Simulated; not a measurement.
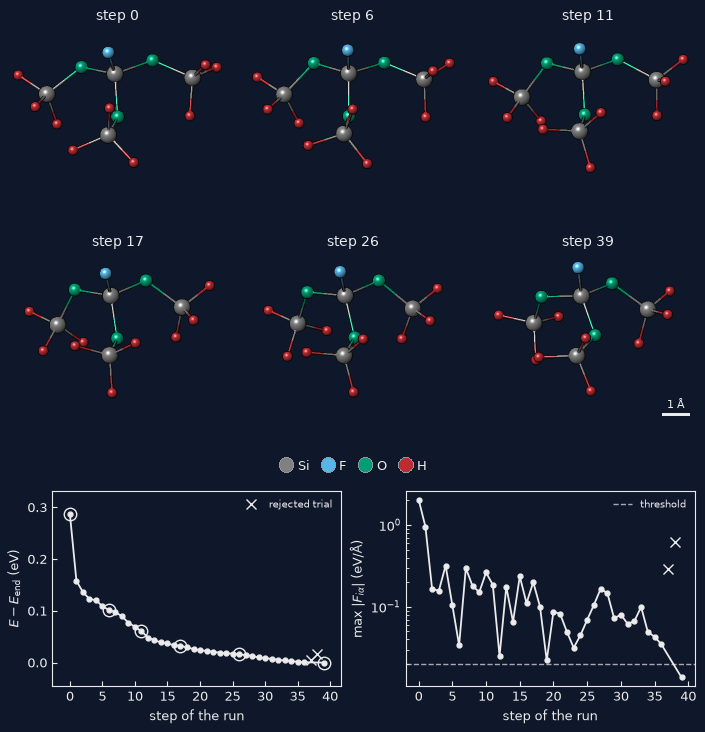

Frames of a relaxation of Si₄H₉O₃F, marked on the history of the run. Style: ball-and-stick. Shown from a free direction.

The run prepares the start of a later molecular dynamics calculation, from a guessed geometry.

These are results of RKS B3LYP-D4/STO-3G, not measurements. Settings: no spin polarisation; force threshold 0.02 eV/Å; at most 40 steps.

Describe the path.

The atom that moves furthest after the best rigid fit is an H atom (1.99 Å). Largest moves by element: H 1.99 Å, O 0.95 Å, Si 0.73 Å, F 0.55 Å. Some distances before and after: F–Si 1.590 → 1.625 Å, O–Si 1.680 → 1.697 Å, H–Si 1.460 → 1.445 Å, O–Si 1.680 → 1.670 Å. Among the angles between lasting bonds that change: Si–O–Si 125.0° → 118.5°, Si–O–Si 125.0° → 119.6°, O–Si–O 109.5° → 104.4°. Among other motions, groups turn about O–Si by about 85°, O–Si by about 50°, O–Si by about 40°. The energy falls by 0.286 eV in 37 accepted moves (39 points after the start). The largest force component goes from 2 to 0.014 eV/Å. The line search rejected the trial steps at points 37, 38 of the run, counted from 0. From step 0 to 6: an H atom moves most (0.37 Å), energy −0.185 eV. From step 6 to 11: an H atom moves most (0.69 Å), energy −0.041 eV. From step 11 to 17: an H atom moves most (0.67 Å), energy −0.028 eV. From step 17 to 26: an H atom moves most (0.56 Å), energy −0.016 eV. From step 26 to 39: an H atom moves most (0.60 Å), energy −0.016 eV.

```
step  E − E(0), eV  largest force component, eV/Å      note
   0        0.0000                         2.0467          
   1       -0.1282                         0.9586          
   2       -0.1502                         0.1647          
   3       -0.1631                         0.1578          
   4       -0.1658                         0.3202          
   5       -0.1773                         0.1047          
   6       -0.1845                         0.0339          
   7       -0.1887                         0.2980          
   8       -0.1967                         0.1794          
   9       -0.2093                         0.1518          
  10       -0.2167                         0.2634          
  12       -0.2377                         0.0251          
  13       -0.2430                         0.1758          
  15       -0.2492                         0.2360          
  16       -0.2528                         0.1111          
  18       -0.2569                         0.1008          
  19       -0.2599                         0.0221          
  21       -0.2636                         0.0816          
  22       -0.2653                         0.0494          
  24       -0.2681                         0.0449          
  25       -0.2690                         0.0693          
  27       -0.2717                         0.1662          
  28       -0.2733                         0.1468          
  30       -0.2778                         0.0803          
  31       -0.2787                         0.0622          
  33       -0.2821                         0.1000          
  34       -0.2833                         0.0494          
  36       -0.2856                         0.0349          
  37       -0.2814                         0.2933  rejected
  39       -0.2862                         0.0137
```

Limits of the set-up: STO-3G is a minimal basis, so the numbers are rough.

The B3LYP-D4/STO-3G relaxation behind this (17 atoms in its input) needed 3.8 min (wall time) on one thread of Arm Neoverse V2, with a peak memory of 0.2 GiB. The command was `dft run input.yaml --threads 1 --pin off --max-ram 2048MiB --backend cpu --events-out ev --progress --plain --runs-dir out`. The host was shared with other jobs. The program was a development build.
